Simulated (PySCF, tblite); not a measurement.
# C₄H₇Br₂ClSi: geometry, infrared bands and NMR shifts

What infrared bands and NMR shifts should C₄H₇Br₂ClSi (`C=CC[Si@](Cl)(Br)CBr`) show?

The runs use tblite 0.8.0 and PySCF 2.14.0, with density-fitted response routines of our own; the level of theory stands in each step. All values are computed, except where a source is named. Atoms count from 0, in the outputs and in this text.

## 1. The starting structure

15 atoms, charge 0, multiplicity 1; geometry from: force field or distance geometry start.

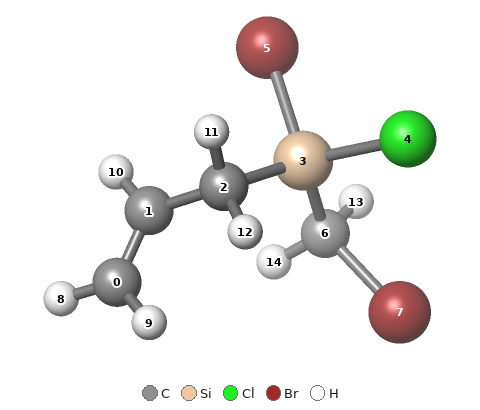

As it starts; carbon grey, silicon light orange, chlorine green, bromine red, hydrogen white, atoms numbered.

## 2. Optimising the geometry with GFN2-xTB

Job settings and geometry (Å):

```
{"job": {"kind": "relax", "xc": "GFN2-xTB", "basis": "xTB"}, "charge": 0, "multiplicity": 1}
C      2.340900     0.828700     0.172600
C      1.571200    -0.193800    -0.270700
C      0.565100    -0.839200     0.610700
Si    -1.170900    -0.758700    -0.041600
Cl    -2.486300    -1.549200     1.417300
Br    -1.255200    -2.095800    -1.853300
C     -1.782400     0.899800    -0.519600
Br    -2.529300     1.866400     0.989000
H      3.089700     1.284900    -0.491600
H      2.168300     1.184100     1.190900
H      1.762300    -0.525300    -1.280900
H      0.821900    -1.928200     0.675500
H      0.600000    -0.431100     1.645500
H     -2.644400     0.743100    -1.227300
H     -1.055300     1.522300    -1.038500
```

Launch:

```console
$ OMP_NUM_THREADS=1 python probes_run.py task.json out
```

The driver reads the jobs from task.json and runs them one after another.

Output:

```text
step      E/eV     max force
  0    -724.06821    2.602
  1    -724.26084    1.932
  2    -724.32942    0.767
  3    -724.35485    0.432
  4    -724.37835    0.303
  5    -724.38934    0.313
  6    -724.40298    0.298
  7    -724.40778    0.180
  8    -724.41099    0.135
  9    -724.41319    0.106
 10    -724.41534    0.138
 11    -724.41743    0.154
 12    -724.41963    0.120
 13    -724.42157    0.140
 14    -724.42319    0.119
 15    -724.42462    0.118
 16    -724.42628    0.119
 17    -724.42838    0.127
 18    -724.43067    0.132
 19    -724.43279    0.160
 20    -724.43455    0.146
 21    -724.43597    0.095
 22    -724.43703    0.103
 23    -724.43783    0.083
 24    -724.43856    0.097
 25    -724.43949    0.090
 26    -724.44075    0.109
 27    -724.44243    0.133
 28    -724.44444    0.114
 29    -724.44657    0.134
 30    -724.44871    0.114
 31    -724.45076    0.111
 32    -724.45256    0.106
 33    -724.45405    0.103
 34    -724.45528    0.090
 35    -724.45639    0.093
 36    -724.45749    0.086
 37    -724.45860    0.084
 38    -724.45977    0.092
 39    -724.46104    0.120
 40    -724.46234    0.131
 41    -724.46358    0.104
 42    -724.46471    0.084
 43    -724.46576    0.079
 44    -724.46685    0.106
 45    -724.46802    0.102
 46    -724.46902    0.088
 47    -724.46974    0.071
 48    -724.47040    0.078
 49    -724.47119    0.114
 50    -724.47228    0.133
 51    -724.47351    0.104
 52    -724.47490    0.064
 53    -724.47532    0.065
 54    -724.47612    0.070
 55    -724.47692    0.084
 56    -724.47803    0.075
 57    -724.47906    0.076
 58    -724.47996    0.078
 59    -724.48069    0.094
 60    -724.48149    0.097
 61    -724.48247    0.080
 62    -724.48343    0.068
 63    -724.48403    0.096
 64    -724.48477    0.070
 65    -724.48537    0.045
 66    -724.48586    0.059
 67    -724.48640    0.076
 68    -724.48684    0.064
 69    -724.48714    0.041
 70    -724.48736    0.041
 71    -724.48763    0.042
 72    -724.48795    0.051
 73    -724.48826    0.043
 74    -724.48847    0.031
 75    -724.48862    0.038
 76    -724.48875    0.037
 77    -724.48888    0.024
 78    -724.48897    0.017
 79    -724.48902    0.017
 80    -724.48907    0.020
 81    -724.48913    0.022
 82    -724.48921    0.017
 83    -724.48928    0.021
 84    -724.48935    0.021
 85    -724.48942    0.028
 86    -724.48950    0.028
 87    -724.48955    0.015
 88    -724.48958    0.012
 89    -724.48959    0.010
```

Step by step: (not every step is listed)

| step | energy from step 0 (eV) | largest force (eV/Å) |
| --- | --- | --- |
| 0 | 0.0000 | 2.6018 |
| 1 | -0.1926 | 1.9324 |
| 2 | -0.2612 | 0.7669 |
| 3 | -0.2866 | 0.4321 |
| 4 | -0.3101 | 0.3029 |
| 5 | -0.3211 | 0.3131 |
| 6 | -0.3348 | 0.2978 |
| 7 | -0.3396 | 0.1805 |
| 8 | -0.3428 | 0.1346 |
| 15 | -0.3564 | 0.1180 |
| 22 | -0.3688 | 0.1025 |
| 29 | -0.3784 | 0.1340 |
| 36 | -0.3893 | 0.0865 |
| 43 | -0.3976 | 0.0785 |
| 50 | -0.4041 | 0.1335 |
| 57 | -0.4108 | 0.0763 |
| 64 | -0.4166 | 0.0696 |
| 71 | -0.4194 | 0.0415 |
| 78 | -0.4208 | 0.0171 |
| 84 | -0.4211 | 0.0207 |
| 85 | -0.4212 | 0.0282 |
| 86 | -0.4213 | 0.0284 |
| 87 | -0.4213 | 0.0148 |
| 88 | -0.4214 | 0.0119 |
| 89 | -0.4214 | 0.0102 |

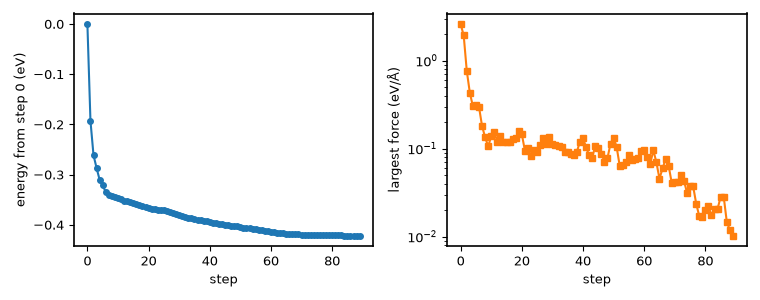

Energy and force, step by step.

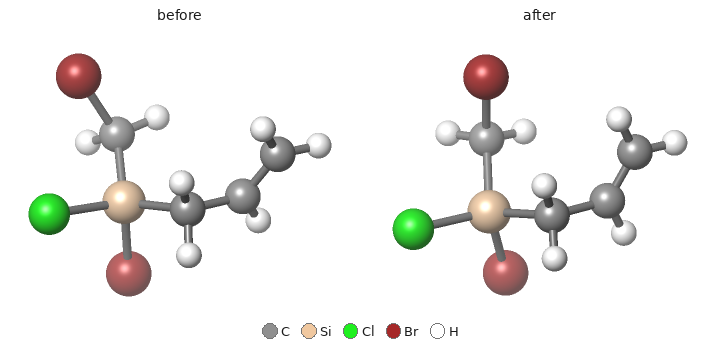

The geometry before (left) and after (right).

Close pairs (by a distance rule), those that changed most:

| bond | before (Å) | after (Å) | change (Å) |
| --- | --- | --- | --- |
| Si3–Cl4 | 2.117 | 2.017 | -0.101 |
| Si3–C6 | 1.831 | 1.910 | +0.079 |
| C2–Si3 | 1.856 | 1.905 | +0.049 |
| C6–H13 | 1.126 | 1.088 | -0.038 |
| C0–C1 | 1.354 | 1.320 | -0.035 |
| C2–H11 | 1.121 | 1.092 | -0.028 |
| C0–H8 | 1.100 | 1.076 | -0.024 |
| C2–H12 | 1.113 | 1.091 | -0.022 |

The end geometry stands in the next job.

## 3. Infrared spectrum with GFN2-xTB

Job settings and geometry (Å):

```
{"job": {"kind": "ir", "xc": "GFN2-xTB", "basis": "xTB"}, "charge": 0, "multiplicity": 1}
C      2.065625     0.938740     0.099191
C      1.554446    -0.249863    -0.160165
C      0.546667    -0.934093     0.711942
Si    -1.190095    -0.906570    -0.069942
Cl    -2.588481    -1.777795     1.093468
Br    -1.089717    -1.931067    -2.050641
C     -1.709180     0.878175    -0.511493
Br    -1.552976     2.042531     1.051320
H      2.782137     1.403350    -0.555374
H      1.793493     1.494604     0.981585
H      1.837731    -0.789588    -1.054095
H      0.850558    -1.970532     0.874780
H      0.511803    -0.444494     1.686717
H     -2.744642     0.942738    -0.840150
H     -1.071782     1.311853    -1.279057
```

Output:

```text
mode    cm-1     km/mol
  1      29.4      0.33
  2      41.7      5.91
  3      54.6      1.68
  4      82.5      4.30
  5     103.3      5.45
  6     109.9      3.67
  7     131.6      8.97
  8     161.9      6.38
  9     190.0     18.78
 10     260.7     10.34
 11     376.3     11.74
 12     421.5     10.61
 13     505.4     40.34
 14     569.0     94.86
 15     603.5     40.85
 16     711.3     55.56
 17     718.4     91.41
 18     781.1     42.33
 19     799.1    112.65
 20     900.8     10.73
 21     949.3     18.44
 22    1023.5     11.91
 23    1046.8     41.30
 24    1080.5     12.72
 25    1169.0     27.29
 26    1182.9      4.13
 27    1215.1     30.27
 28    1295.8      2.88
 29    1407.9      2.83
 30    1415.8     23.21
 31    1444.2     17.68
 32    1711.3     14.19
 33    2962.2     25.59
 34    2980.4     18.00
 35    2996.9      9.20
 36    3003.3     10.09
 37    3062.3     24.73
 38    3103.6     16.81
 39    3135.4     31.57
```

Which atoms move in the most intense modes:

| cm⁻¹ | km/mol | atoms |
| --- | --- | --- |
| 505 | 40.3 | Si3 49 %, Cl4 29 % |
| 569 | 94.9 | C6 68 %, Si3 11 % |
| 604 | 40.9 | C1 23 %, H8 22 %, Si3 16 %, H9 14 % |
| 711 | 55.6 | H13 29 %, C6 28 %, H14 18 % |
| 718 | 91.4 | C6 40 %, Si3 20 %, H14 19 % |
| 781 | 42.3 | C2 32 %, Si3 24 %, H12 17 % |
| 799 | 112.7 | H11 29 %, C2 26 %, H12 15 %, Si3 13 % |
| 1047 | 41.3 | H11 30 %, H10 18 %, C2 13 %, C1 12 % |

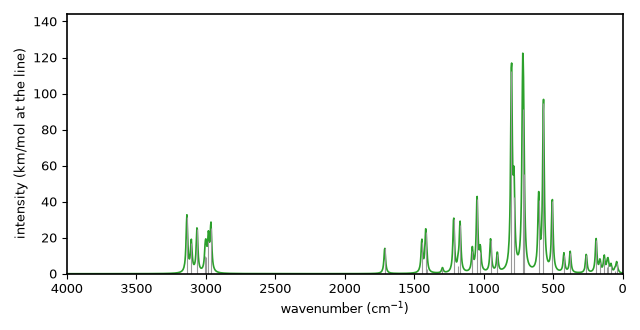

The infrared spectrum from these modes, unscaled. Lines are broadened to a width of 14 cm⁻¹ (Lorentzian).

## 4. NMR shieldings: PBE0/pcSseg-1

The job, as its differences from that of step 3:

```diff
@@ -1,2 +1,2 @@
-{"job": {"kind": "ir", "xc": "GFN2-xTB", "basis": "xTB"}, "charge": 0, "multiplicity": 1}
+{"job": {"kind": "nmr", "xc": "PBE0", "basis": "pcSseg-1"}, "charge": 0, "multiplicity": 1}
 C      2.065625     0.938740     0.099191
```

Method: GIAO PBE0/pcSseg-1 NMR shielding, non-relativistic, gas phase.

Output:

```text
coarse grid: 65416 points
cycle   1  E = -6053.0172057913  dE = -1.617e+00  |g| = 1.042e+00  |ddm| = 3.832e+00
cycle   2  E = -6053.0137755741  dE =  3.430e-03  |g| = 6.553e-01  |ddm| = 1.008e+00
cycle   3  E = -6053.0735953257  dE = -5.982e-02  |g| = 2.086e-01  |ddm| = 7.815e-01
cycle   4  E = -6053.0842893893  dE = -1.069e-02  |g| = 6.562e-02  |ddm| = 2.669e-01
cycle   5  E = -6053.0851625927  dE = -8.732e-04  |g| = 1.736e-02  |ddm| = 6.963e-02
cycle   6  E = -6053.0852415359  dE = -7.894e-05  |g| = 3.052e-03  |ddm| = 1.678e-02
cycle   7  E = -6053.0852432459  dE = -1.710e-06  |g| = 1.125e-03  |ddm| = 4.003e-03
final grid: 132256 points
cycle   8  E = -6053.0852554391  dE =  3.120e-07  |g| = 1.725e-03  |ddm| = 3.748e-03
cycle   9  E = -6053.0852544669  dE =  9.722e-07  |g| = 2.640e-03  |ddm| = 4.173e-03
cycle  10  E = -6053.0852561599  dE = -1.693e-06  |g| = 1.632e-04  |ddm| = 2.439e-03
cycle  11  E = -6053.0852561662  dE = -6.363e-09  |g| = 2.163e-05  |ddm| = 1.800e-04
cycle  12  E = -6053.0852561663  dE = -8.549e-11  |g| = 9.511e-06  |ddm| = 2.838e-05
converged SCF energy = -6053.0852561663

GIAO shielding tensors (ppm)
atom      isotropic    diamagn.    paramagn.     s11        s22        s33       span
  0 C       59.856     254.294    -194.438    -54.802     75.714    158.655    213.456
  1 C       49.348     257.740    -208.391    -70.688     55.611    163.121    233.809
  2 C      154.278     253.204     -98.926    132.337    153.774    176.725     44.388
  3 Si     314.728     875.309    -560.581    293.053    311.860    339.271     46.218
  4 Cl     893.119    1146.933    -253.814    813.213    876.098    990.046    176.833
  5 Br    2501.668    3125.435    -623.768   2264.091   2427.565   2813.347    549.256
  6 C      155.854     252.527     -96.673    133.112    147.901    186.550     53.438
  7 Br    2445.680    3123.249    -677.569   2125.008   2179.923   3032.110    907.102
  8 H       26.205      29.478      -3.273     22.920     25.281     30.414      7.494
  9 H       25.906      31.590      -5.684     21.198     25.710     30.810      9.612
 10 H       25.603      31.828      -6.225     22.243     24.531     30.036      7.794
 11 H       29.549      29.491       0.058     25.913     27.980     34.754      8.841
 12 H       29.002      31.470      -2.469     26.540     27.880     32.584      6.044
 13 H       28.758      28.292       0.465     21.676     28.939     35.657     13.981
 14 H       28.606      31.139      -2.534     22.442     28.470     34.905     12.463
```

Wall time 50 s (1 thread of Arm Neoverse V2, shared host); peak memory 1.1 GiB.

The references, computed at this level on geometries of the same kind, shield at (ppm): 1H TMS 31.72, 13C TMS 186.9, 29Si TMS 349.2, 35Cl HCl 950, 79Br HBr 2622. Their shielding less the atom's gives the shift. The references are single molecules in the gas phase.

| atoms | environment | σ (ppm) | δ (ppm) | δ scaled to CDCl3 |
| --- | --- | --- | --- | --- |
| C1 | alkene CH | 49.3 | 137.6 | 132.4 |
| C0 | terminal =CH2 carbon | 59.9 | 127.1 | 122.1 |
| C2 | allylic sp3 CH2 bonded to Si | 154.3 | 32.6 | 29.9 |
| C6 | sp3 CH2 bonded to Br and Si | 155.9 | 31.1 | 13.6 |
| H10 | hydrogen on an alkene CH | 25.60 | 6.11 | 5.87 |
| H9 | hydrogen on a terminal =CH2 carbon | 25.91 | 5.81 | 5.58 |
| H8 | hydrogen on a terminal =CH2 carbon | 26.20 | 5.51 | 5.30 |
| H14 | hydrogen on an sp3 CH2 bonded to Br and Si | 28.61 | 3.11 | 3.04 |
| H13 | hydrogen on an sp3 CH2 bonded to Br and Si | 28.76 | 2.96 | 2.90 |
| H12 | hydrogen on an allylic sp3 CH2 bonded to Si | 29.00 | 2.72 | 2.67 |
| H11 | hydrogen on an allylic sp3 CH2 bonded to Si | 29.55 | 2.17 | 2.15 |
| Si3 | silicon bonded to 2 C, Br, Cl | 314.7 | 34.4 | – |
| Cl4 | chlorine bonded to Si | 893 | 57 | – |
| Br7 | bromine bonded to C | 2446 | 176 | – |
| Br5 | bromine bonded to Si | 2502 | 120 | – |

The scaled column applies a straight-line fit of computed shieldings to shifts measured in CDCl3, with any fitted terms for Cl, Br or S neighbours (root-mean-square error 0.16 ppm for H, 1.9 ppm for C).

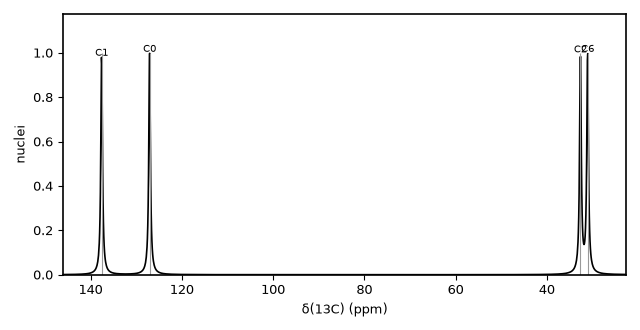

13C lines at the computed shifts, without couplings. Lines are broadened to a width of 0.43 ppm (Lorentzian).

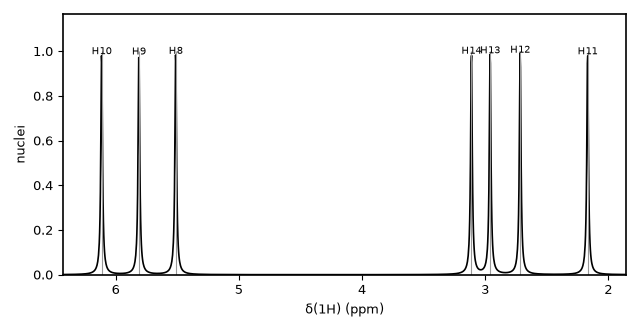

1H lines at the computed shifts, without couplings. Lines are broadened to a width of 0.02 ppm (Lorentzian).

The run also stored atomic charges by several schemes (e):

| atoms | Mulliken | IAO | Hirshfeld | ESP fit |
| --- | --- | --- | --- | --- |
| C0 | -0.13 | -0.32 | -0.10 | -0.51 |
| C1 | -0.27 | -0.13 | -0.04 | 0.03 |
| C2 | -0.47 | -0.55 | -0.16 | -0.50 |
| Si3 | 1.09 | 1.01 | 0.36 | 0.28 |
| Cl4 | -0.27 | -0.27 | -0.10 | -0.07 |
| Br5 | -0.36 | -0.26 | -0.10 | -0.08 |
| C6 | -0.48 | -0.59 | -0.15 | -0.85 |
| Br7 | -0.17 | -0.05 | -0.03 | 0.01 |

Hirshfeld charges:

C0 -0.10; C1 -0.04; C2 -0.16; Si3 0.36; Cl4 -0.10; Br5 -0.10; C6 -0.15; Br7 -0.03; H8 0.05; H9 0.04; H10 0.04; H11 0.05; H12 0.04; H13 0.05; H14 0.05

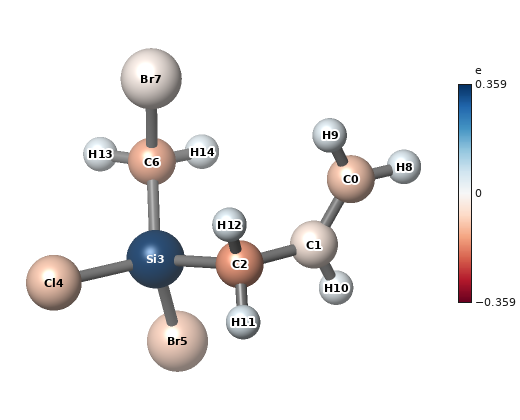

Hirshfeld charges, as colours on the atoms.

Mayer bond orders: C0–C1 1.97, C1–C2 1.03, C2–Si3 0.92, Si3–Cl4 1.06, Si3–Br5 0.91, Si3–C6 0.85, C6–Br7 0.99.

## 5. What came out

```
                                 quantity                                         value
strongest single infrared mode (GFN2-xTB)                          799 cm⁻¹, 113 km/mol
             zero-point energy (GFN2-xTB)                                 62.5 kcal/mol
   13C shifts against TMS (PBE0/pcSseg-1)                  137.6, 127.1, 32.6, 31.1 ppm
    1H shifts against TMS (PBE0/pcSseg-1)  6.11, 5.81, 5.51, 3.11, 2.96, 2.72, 2.17 ppm
  29Si shifts against TMS (PBE0/pcSseg-1)                                      34.4 ppm
  35Cl shifts against HCl (PBE0/pcSseg-1)                                        57 ppm
  79Br shifts against HBr (PBE0/pcSseg-1)                                  176, 120 ppm
```

The optimisation took 89 steps and gained 0.421 eV; among the close pairs (by a distance rule), Si3–Cl4 changed most, from 2.117 to 2.017 Å. No mode is imaginary among the 39: a minimum at this level. The strongest single mode, at 799 cm⁻¹, is carried by H11, C2, H12, Si3. Unscaled tight-binding wavenumbers are off by several per cent, some by more. Its intensities can rank the bands wrongly. C6 stands next to heavy halogen, whose spin-orbit shielding this run leaves out, so the computed shift lies too far downfield, most of all for carbon beside Br or I. C1 (alkene CH) lies farthest downfield among carbon, at 137.6 ppm; the olefinic region. The most deshielded hydrogen is H10 (hydrogen on an alkene CH), at 6.11 ppm: olefinic region. At PBE0/pcSseg-1: The widest tensor belongs to Br7: span 907 ppm, with a paramagnetic part of -678 ppm. Spin-orbit coupling is left out, which matters for shieldings and couplings at and beside the heavy atoms.
